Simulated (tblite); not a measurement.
**C$_{7}$H$_{12}$: geometry relaxation**

C$_{7}$H$_{12}$, SMILES C=C1CC(C)(C)C1, computed with GFN2-xTB geometry optimisation, gas phase (tblite 0.8.0).

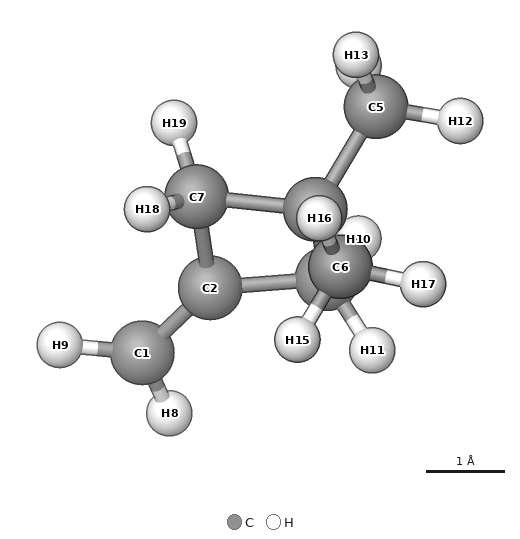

The structure as given in the input (ball-and-stick view, seen at a tilt; atoms are numbered from 1 in the order of the input). Bond lengths as drawn: C–C 1.35 to 1.58 Å and C–H 1.08 to 1.10 Å.

Input file:
```
{"job": {"xc": "GFN2-xTB", "basis": "xTB", "kind": "relax"}, "charge": 0, "multiplicity": 1}
C      2.609500    -0.960500    -0.261500
C      1.379000    -0.484300     0.015400
C      0.087500    -1.169800     0.383700
C     -0.575200     0.218000     0.042200
C     -1.549200     0.691100     1.133400
C     -1.226500     0.263800    -1.341200
C      0.817300     0.914000     0.113400
H      2.798800    -2.020200    -0.263700
H      3.418700    -0.280600    -0.488300
H     -0.012800    -1.490100     1.428500
H     -0.241300    -1.996800    -0.263000
H     -2.450900     0.064400     1.149300
H     -1.862600     1.727900     0.947400
H     -1.090900     0.657300     2.120300
H     -0.538100    -0.070000    -2.118300
H     -1.526200     1.288800    -1.575000
H     -2.112000    -0.367600    -1.373800
H      1.033900     1.582300    -0.715300
H      1.031500     1.441900     1.059000
```

The first line tells a small driver script what to run in tblite; the rest is the geometry in Å.

Run on 1 CPU thread, shared host.

Launch command:
```bash
OMP_NUM_THREADS=1 python <driver script> task.json out
```

What the program printed:
```
step      E/eV     max force
  0    -573.26592    2.369
  1    -573.33741    2.116
  2    -573.38841    0.598
  3    -573.40827    0.305
  4    -573.41836    0.214
  5    -573.42238    0.164
  6    -573.42696    0.169
  7    -573.42975    0.178
  8    -573.43118    0.086
  9    -573.43159    0.050
 10    -573.43183    0.045
 11    -573.43212    0.049
 12    -573.43247    0.051
 13    -573.43277    0.045
 14    -573.43300    0.050
 15    -573.43323    0.053
 16    -573.43351    0.048
 17    -573.43380    0.051
 18    -573.43402    0.036
 19    -573.43417    0.025
 20    -573.43430    0.030
 21    -573.43443    0.037
 22    -573.43456    0.033
 23    -573.43468    0.025
 24    -573.43480    0.027
 25    -573.43493    0.025
 26    -573.43506    0.027
 27    -573.43524    0.038
 28    -573.43554    0.061
 29    -573.43608    0.079
 30    -573.43694    0.081
 31    -573.43809    0.097
 32    -573.43938    0.097
 33    -573.44072    0.084
 34    -573.44213    0.085
 35    -573.44351    0.071
 36    -573.44460    0.109
 37    -573.44550    0.054
 38    -573.44598    0.160
 39    -573.44652    0.039
 40    -573.44678    0.066
 41    -573.44699    0.064
 42    -573.44720    0.044
 43    -573.44745    0.042
 44    -573.44769    0.035
 45    -573.44791    0.029
 46    -573.44813    0.039
 47    -573.44838    0.042
 48    -573.44858    0.036
 49    -573.44871    0.023
 50    -573.44879    0.020
 51    -573.44884    0.038
 52    -573.44894    0.028
 53    -573.44904    0.022
 54    -573.44908    0.016
 55    -573.44910    0.008
 56    -573.44911    0.006
 57    -573.44913    0.008
 58    -573.44914    0.008
 59    -573.44915    0.008
 60    -573.44916    0.009
 61    -573.44917    0.011
 62    -573.44919    0.011
 63    -573.44919    0.008
 64    -573.44920    0.004
 65    -573.44920    0.003
```

Trajectory as extended XYZ (Å, eV, eV/Å), 12 frames, from step=0 to step=65:
```
19
Properties=species:S:1:pos:R:3:forces:R:3 step=0 energy=-573.26592
C     2.6095   -0.9605   -0.2615   -1.5910   0.7830   0.3420
C     1.3790   -0.4843    0.0154    2.1930  -0.7560   0.4820
C     0.0875   -1.1698    0.3837   -0.3050   0.7140  -0.9870
C    -0.5752    0.2180    0.0422   -0.6070  -0.0240   1.1740
C    -1.5492    0.6911    1.1334   -0.3270   0.1680  -0.3370
C    -1.2265    0.2638   -1.3412    0.2060   0.1700   0.1810
C     0.8173    0.9140    0.1134   -0.3750  -0.6920  -0.3500
H     2.7988   -2.0202   -0.2637    0.0770   0.0670  -0.0710
H     3.4187   -0.2806   -0.4883   -0.0800  -0.2090  -0.0280
H    -0.0128   -1.4901    1.4285    0.1450   0.2960  -0.2940
H    -0.2413   -1.9968   -0.2630    0.2390   0.2020   0.1770
H    -2.4509    0.0644    1.1493    0.2660   0.1450  -0.0230
H    -1.8626    1.7279    0.9474    0.0840  -0.2800   0.0060
H    -1.0909    0.6573    2.1203    0.0480  -0.0660  -0.1000
H    -0.5381   -0.0700   -2.1183    0.0180  -0.0090   0.1390
H    -1.5262    1.2888   -1.5750    0.0250  -0.1280   0.0470
H    -2.1120   -0.3676   -1.3738    0.0220  -0.0070   0.0640
H     1.0339    1.5823   -0.7153    0.1170   0.0320  -0.0500
H     1.0315    1.4419    1.0590   -0.1540  -0.4060  -0.3720
19
Properties=species:S:1:pos:R:3:forces:R:3 step=5 energy=-573.42238
C     2.5964   -0.9534   -0.2538   -0.0020   0.0120   0.0600
C     1.4047   -0.4917    0.0588    0.0260  -0.0050  -0.1460
C     0.0817   -1.1420    0.3548    0.0090  -0.0190  -0.0480
C    -0.5937    0.2196    0.0673   -0.0010   0.0060  -0.0210
C    -1.5624    0.6975    1.1348   -0.0010  -0.0010  -0.0480
C    -1.2224    0.2684   -1.3213   -0.0500   0.0280  -0.0360
C     0.8025    0.8856    0.0969    0.0110   0.0120  -0.0190
H     2.8037   -2.0091   -0.2696    0.0270  -0.0440  -0.0090
H     3.4141   -0.2939   -0.4902    0.0200   0.0050  -0.0050
H    -0.0009   -1.4580    1.3922   -0.0300   0.0560   0.1280
H    -0.2230   -1.9822   -0.2656    0.0740   0.0110  -0.1420
H    -2.4485    0.0675    1.1482   -0.0510   0.0080   0.0120
H    -1.8636    1.7246    0.9429   -0.0360   0.0190  -0.0050
H    -1.0917    0.6539    2.1134   -0.0130   0.0070   0.0560
H    -0.5324   -0.0699   -2.0936    0.0780  -0.0110   0.1440
H    -1.5240    1.2843   -1.5687   -0.0070   0.0440   0.0410
H    -2.1056   -0.3649   -1.3662   -0.0400  -0.0290   0.0560
H     1.0388    1.5678   -0.7172    0.0370  -0.0890  -0.1190
H     1.0166    1.4050    1.0296   -0.0520  -0.0090   0.1010
19
Properties=species:S:1:pos:R:3:forces:R:3 step=11 energy=-573.43212
C     2.6013   -0.9553   -0.2497   -0.0400   0.0170   0.0060
C     1.4056   -0.4929    0.0487    0.0360  -0.0020   0.0160
C     0.0827   -1.1420    0.3487    0.0070  -0.0050  -0.0130
C    -0.5962    0.2205    0.0686    0.0150   0.0090  -0.0280
C    -1.5657    0.6985    1.1356    0.0050  -0.0010  -0.0070
C    -1.2281    0.2714   -1.3159   -0.0050   0.0020  -0.0060
C     0.8027    0.8842    0.0919   -0.0010   0.0010  -0.0100
H     2.8093   -2.0119   -0.2697    0.0130  -0.0080   0.0060
H     3.4184   -0.2954   -0.4887    0.0140  -0.0020   0.0090
H    -0.0042   -1.4455    1.3923   -0.0030  -0.0340  -0.0140
H    -0.2071   -1.9769   -0.2872    0.0010   0.0040  -0.0100
H    -2.4545    0.0719    1.1494   -0.0290  -0.0150  -0.0010
H    -1.8697    1.7247    0.9420   -0.0100   0.0260  -0.0070
H    -1.0997    0.6566    2.1168   -0.0040   0.0090   0.0480
H    -0.5196   -0.0714   -2.0683   -0.0180   0.0070   0.0210
H    -1.5268    1.2895   -1.5621    0.0020  -0.0180   0.0110
H    -2.1103   -0.3657   -1.3570    0.0080   0.0120   0.0060
H     1.0457    1.5504   -0.7349   -0.0060  -0.0170   0.0060
H     1.0063    1.3985    1.0321    0.0150   0.0150  -0.0340
19
Properties=species:S:1:pos:R:3:forces:R:3 step=17 energy=-573.43380
C     2.6042   -0.9554   -0.2463    0.0190  -0.0060   0.0200
C     1.4093   -0.4928    0.0531   -0.0280  -0.0070  -0.0110
C     0.0849   -1.1444    0.3436   -0.0120   0.0050   0.0110
C    -0.5952    0.2210    0.0719   -0.0020  -0.0060   0.0280
C    -1.5680    0.7004    1.1396    0.0050  -0.0040  -0.0030
C    -1.2314    0.2729   -1.3108    0.0090  -0.0030   0.0290
C     0.8046    0.8839    0.0878   -0.0020   0.0010   0.0060
H     2.8155   -2.0119   -0.2648   -0.0100  -0.0010   0.0100
H     3.4250   -0.2982   -0.4812   -0.0020   0.0120   0.0070
H    -0.0079   -1.4651    1.3820    0.0040  -0.0020  -0.0160
H    -0.2013   -1.9728   -0.3036    0.0040   0.0250  -0.0080
H    -2.4590    0.0733    1.1485    0.0300   0.0160   0.0010
H    -1.8731    1.7271    0.9404    0.0140  -0.0290   0.0060
H    -1.1123    0.6633    2.1286   -0.0020  -0.0050  -0.0510
H    -0.5220   -0.0710   -2.0605   -0.0150   0.0030  -0.0200
H    -1.5297    1.2905   -1.5563   -0.0020   0.0010   0.0020
H    -2.1134   -0.3638   -1.3501   -0.0010   0.0020   0.0030
H     1.0458    1.5400   -0.7471   -0.0100  -0.0080  -0.0180
H     1.0144    1.4123    1.0178    0.0020   0.0050   0.0050
19
Properties=species:S:1:pos:R:3:forces:R:3 step=23 energy=-573.43468
C     2.6067   -0.9552   -0.2363    0.0090  -0.0040  -0.0090
C     1.4096   -0.4931    0.0544   -0.0010   0.0030   0.0130
C     0.0851   -1.1450    0.3412    0.0010  -0.0080  -0.0070
C    -0.5933    0.2208    0.0748   -0.0100  -0.0040  -0.0020
C    -1.5666    0.7000    1.1391   -0.0020   0.0040   0.0160
C    -1.2329    0.2735   -1.3054   -0.0110   0.0030  -0.0170
C     0.8056    0.8839    0.0856   -0.0020   0.0010  -0.0080
H     2.8159   -2.0120   -0.2564    0.0050   0.0030   0.0170
H     3.4260   -0.2961   -0.4717    0.0050  -0.0010   0.0160
H    -0.0086   -1.4790    1.3746   -0.0050   0.0060  -0.0030
H    -0.1998   -1.9630   -0.3182   -0.0060  -0.0160  -0.0060
H    -2.4572    0.0739    1.1476    0.0060  -0.0040   0.0000
H    -1.8712    1.7257    0.9391    0.0050   0.0040   0.0000
H    -1.1127    0.6638    2.1270    0.0190  -0.0070   0.0060
H    -0.5303   -0.0692   -2.0614    0.0120  -0.0070  -0.0140
H    -1.5314    1.2908   -1.5495   -0.0100   0.0230   0.0020
H    -2.1154   -0.3618   -1.3426   -0.0180  -0.0080   0.0080
H     1.0401    1.5300   -0.7587    0.0080   0.0150  -0.0080
H     1.0207    1.4211    1.0094   -0.0050  -0.0010  -0.0040
19
Properties=species:S:1:pos:R:3:forces:R:3 step=29 energy=-573.43608
C     2.6117   -0.9541   -0.2193   -0.0240   0.0160   0.0640
C     1.4094   -0.4936    0.0561    0.0340   0.0040  -0.0490
C     0.0827   -1.1485    0.3280    0.0210   0.0120  -0.0180
C    -0.5943    0.2191    0.0690    0.0260   0.0170  -0.0410
C    -1.5566    0.6975    1.1426    0.0140  -0.0100  -0.0310
C    -1.2452    0.2774   -1.3061   -0.0100   0.0050   0.0070
C     0.8041    0.8838    0.0727    0.0140  -0.0080  -0.0070
H     2.8232   -2.0107   -0.2214    0.0160   0.0080  -0.0090
H     3.4340   -0.2925   -0.4376   -0.0070  -0.0210  -0.0020
H    -0.0169   -1.4933    1.3569   -0.0120  -0.0040   0.0050
H    -0.1993   -1.9592   -0.3432    0.0130   0.0030   0.0150
H    -2.4465    0.0724    1.1523   -0.0280  -0.0180   0.0320
H    -1.8606    1.7230    0.9436   -0.0010   0.0260   0.0230
H    -1.0917    0.6565    2.1244    0.0010   0.0030   0.0260
H    -0.5480   -0.0665   -2.0699   -0.0640   0.0300   0.0350
H    -1.5438    1.2995   -1.5380    0.0020  -0.0520  -0.0240
H    -2.1303   -0.3573   -1.3282    0.0170   0.0270  -0.0410
H     1.0375    1.5230   -0.7792   -0.0010  -0.0290   0.0250
H     1.0209    1.4325    0.9899   -0.0110  -0.0090  -0.0110
19
Properties=species:S:1:pos:R:3:forces:R:3 step=35 energy=-573.44351
C     2.6525   -0.9454   -0.0524   -0.0070  -0.0040  -0.0450
C     1.4188   -0.4967    0.0450   -0.0180  -0.0260   0.0640
C     0.0810   -1.1626    0.2310   -0.0260  -0.0010   0.0330
C    -0.5944    0.2141    0.0210   -0.0390  -0.0140   0.0220
C    -1.4871    0.6778    1.1610    0.0100  -0.0030   0.0360
C    -1.3387    0.3078   -1.2992   -0.0050  -0.0020  -0.0310
C     0.8033    0.8751   -0.0195   -0.0140  -0.0020   0.0100
H     2.8850   -1.9956    0.0063   -0.0330  -0.0160   0.0130
H     3.4867   -0.2830   -0.2105    0.0060   0.0390   0.0150
H    -0.0751   -1.5817    1.2261    0.0600   0.0220  -0.0100
H    -0.1764   -1.9272   -0.5024    0.0510   0.0290  -0.0080
H    -2.3827    0.0584    1.2139    0.0430   0.0500   0.0240
H    -1.7882    1.7132    1.0006   -0.0050  -0.0550   0.0430
H    -0.9608    0.6118    2.1122   -0.0390   0.0080  -0.0170
H    -0.7080   -0.0300   -2.1162    0.0250  -0.0130  -0.0630
H    -1.6355    1.3355   -1.4915   -0.0340   0.0450  -0.0360
H    -2.2315   -0.3124   -1.2702   -0.0390  -0.0090  -0.0310
H     1.0262    1.4548   -0.9141    0.0180  -0.0270  -0.0290
H     1.0152    1.4953    0.8514    0.0460  -0.0200   0.0110
19
Properties=species:S:1:pos:R:3:forces:R:3 step=41 energy=-573.44699
C     2.6579   -0.9431   -0.0201   -0.0600   0.0200   0.0060
C     1.4199   -0.4978    0.0500    0.0330  -0.0170  -0.0080
C     0.0802   -1.1640    0.2132    0.0070  -0.0170   0.0060
C    -0.5982    0.2131    0.0091   -0.0080  -0.0050   0.0190
C    -1.4704    0.6725    1.1679   -0.0110   0.0040   0.0180
C    -1.3612    0.3153   -1.3046    0.0130  -0.0030   0.0100
C     0.8024    0.8713   -0.0381    0.0060   0.0100  -0.0030
H     2.8908   -1.9927    0.0575   -0.0230   0.0100  -0.0010
H     3.4936   -0.2763   -0.1574   -0.0220   0.0030   0.0030
H    -0.0769   -1.5977    1.2014    0.0000   0.0060  -0.0210
H    -0.1597   -1.9161   -0.5381    0.0140  -0.0030   0.0110
H    -2.3674    0.0593    1.2355    0.0040  -0.0090   0.0010
H    -1.7745    1.7077    1.0231    0.0020   0.0040   0.0040
H    -0.9340    0.6017    2.1123    0.0110  -0.0110  -0.0210
H    -0.7437   -0.0210   -2.1349    0.0060   0.0050   0.0050
H    -1.6609    1.3449   -1.4914    0.0050   0.0050  -0.0020
H    -2.2579   -0.3012   -1.2696    0.0070  -0.0020  -0.0060
H     1.0277    1.4300   -0.9457    0.0130  -0.0090  -0.0070
H     1.0227    1.5035    0.8224    0.0020   0.0090  -0.0150
19
Properties=species:S:1:pos:R:3:forces:R:3 step=47 energy=-573.44838
C     2.6607   -0.9340    0.0580   -0.0010   0.0030   0.0080
C     1.4188   -0.4976    0.0508    0.0110   0.0150   0.0110
C     0.0792   -1.1708    0.1688   -0.0020   0.0110  -0.0050
C    -0.6005    0.2099   -0.0110    0.0150   0.0150  -0.0360
C    -1.4358    0.6606    1.1784    0.0270  -0.0150  -0.0230
C    -1.4010    0.3302   -1.2999   -0.0050   0.0050  -0.0150
C     0.8010    0.8674   -0.0831    0.0020  -0.0020  -0.0060
H     2.8947   -1.9799    0.1687   -0.0100  -0.0060  -0.0040
H     3.4978   -0.2630   -0.0433   -0.0080   0.0040  -0.0070
H    -0.0981   -1.6422    1.1345   -0.0120  -0.0050   0.0220
H    -0.1356   -1.8971   -0.6143   -0.0100   0.0020  -0.0060
H    -2.3324    0.0499    1.2675    0.0040  -0.0060   0.0080
H    -1.7386    1.6993    1.0559    0.0080  -0.0100   0.0090
H    -0.8629    0.5727    2.0981   -0.0080   0.0050   0.0390
H    -0.8127   -0.0002   -2.1539    0.0070   0.0050   0.0190
H    -1.6993    1.3643   -1.4664    0.0050  -0.0130   0.0010
H    -2.3001   -0.2814   -1.2437    0.0080   0.0030  -0.0090
H     1.0265    1.3817   -1.0174   -0.0170  -0.0120   0.0090
H     1.0285    1.5394    0.7447   -0.0120   0.0000  -0.0140
19
Properties=species:S:1:pos:R:3:forces:R:3 step=53 energy=-573.44904
C     2.6602   -0.9282    0.1033    0.0190  -0.0090  -0.0050
C     1.4183   -0.4960    0.0547   -0.0160   0.0010  -0.0040
C     0.0786   -1.1735    0.1448   -0.0020   0.0060   0.0050
C    -0.6001    0.2089   -0.0243   -0.0060  -0.0030   0.0080
C    -1.4116    0.6513    1.1844   -0.0050   0.0010   0.0080
C    -1.4214    0.3391   -1.2983   -0.0030   0.0000   0.0000
C     0.8004    0.8649   -0.1094   -0.0060  -0.0010   0.0040
H     2.8915   -1.9730    0.2288    0.0040   0.0000   0.0050
H     3.4967   -0.2546    0.0176    0.0050  -0.0040  -0.0010
H    -0.1138   -1.6641    1.0987   -0.0060   0.0020  -0.0030
H    -0.1233   -1.8842   -0.6564   -0.0020   0.0050   0.0040
H    -2.3080    0.0419    1.2860    0.0050  -0.0070  -0.0020
H    -1.7152    1.6912    1.0766    0.0030   0.0010   0.0020
H    -0.8257    0.5565    2.0963    0.0030  -0.0020  -0.0020
H    -0.8458    0.0127   -2.1617    0.0090   0.0010  -0.0060
H    -1.7195    1.3743   -1.4537    0.0010   0.0060  -0.0020
H    -2.3208   -0.2705   -1.2334   -0.0010  -0.0070  -0.0030
H     1.0225    1.3515   -1.0586   -0.0020  -0.0020  -0.0080
H     1.0273    1.5612    0.6973   -0.0010   0.0100   0.0020
19
Properties=species:S:1:pos:R:3:forces:R:3 step=59 energy=-573.44915
C     2.6599   -0.9273    0.1125    0.0030   0.0000   0.0040
C     1.4178   -0.4955    0.0557   -0.0040  -0.0010   0.0040
C     0.0779   -1.1732    0.1401   -0.0010  -0.0040   0.0000
C    -0.6009    0.2091   -0.0264    0.0010  -0.0020   0.0020
C    -1.4066    0.6490    1.1869   -0.0010   0.0000   0.0010
C    -1.4259    0.3413   -1.2981    0.0040   0.0000   0.0010
C     0.7995    0.8647   -0.1153    0.0010   0.0010  -0.0020
H     2.8913   -1.9713    0.2441   -0.0010  -0.0010   0.0000
H     3.4970   -0.2540    0.0311    0.0030   0.0000  -0.0040
H    -0.1190   -1.6692    1.0902   -0.0010   0.0020   0.0010
H    -0.1208   -1.8793   -0.6656   -0.0030  -0.0020  -0.0030
H    -2.3014    0.0379    1.2905   -0.0020   0.0040   0.0020
H    -1.7095    1.6894    1.0826   -0.0070  -0.0020   0.0040
H    -0.8162    0.5520    2.0957    0.0030  -0.0020  -0.0030
H    -0.8514    0.0169   -2.1632    0.0030   0.0010  -0.0010
H    -1.7237    1.3771   -1.4513   -0.0040  -0.0020   0.0010
H    -2.3248   -0.2694   -1.2327    0.0030   0.0030  -0.0020
H     1.0202    1.3426   -1.0693    0.0000   0.0050  -0.0050
H     1.0269    1.5684    0.6850    0.0000   0.0020  -0.0010
19
Properties=species:S:1:pos:R:3:forces:R:3 step=65 energy=-573.44920
C     2.6593   -0.9285    0.1048   -0.0010   0.0000   0.0000
C     1.4174   -0.4952    0.0562    0.0000   0.0000  -0.0010
C     0.0773   -1.1722    0.1454    0.0000   0.0000   0.0000
C    -0.6012    0.2099   -0.0241    0.0000   0.0010   0.0000
C    -1.4105    0.6499    1.1867   -0.0010   0.0000   0.0000
C    -1.4209    0.3401   -1.2994    0.0000   0.0000   0.0000
C     0.7993    0.8656   -0.1113    0.0000   0.0010  -0.0010
H     2.8902   -1.9729    0.2340    0.0000  -0.0020   0.0000
H     3.4970   -0.2565    0.0173    0.0000   0.0000   0.0010
H    -0.1181   -1.6638    1.0982    0.0010   0.0010   0.0000
H    -0.1241   -1.8817   -0.6568    0.0000   0.0000   0.0010
H    -2.3051    0.0382    1.2890    0.0000  -0.0020   0.0000
H    -1.7154    1.6897    1.0826    0.0000   0.0010  -0.0010
H    -0.8212    0.5533    2.0962   -0.0010   0.0010   0.0020
H    -0.8411    0.0165   -2.1613    0.0000   0.0030  -0.0010
H    -1.7206    1.3751   -1.4544   -0.0010  -0.0010   0.0010
H    -2.3188   -0.2723   -1.2385    0.0010  -0.0010   0.0000
H     1.0200    1.3475   -1.0634    0.0000   0.0000   0.0000
H     1.0264    1.5667    0.6915    0.0010  -0.0010  -0.0010
```

Summary:

```csv
quantity,value
outcome,converged
total energy,−573.4492 eV
peak memory,0.18 GiB
```

Cost: the GFN2-xTB geometry optimisation behind this (19 atoms in its input) took 0.41 s of wall time on one thread of Arm Neoverse V1. The machine was shared with other jobs, which can slow a run.
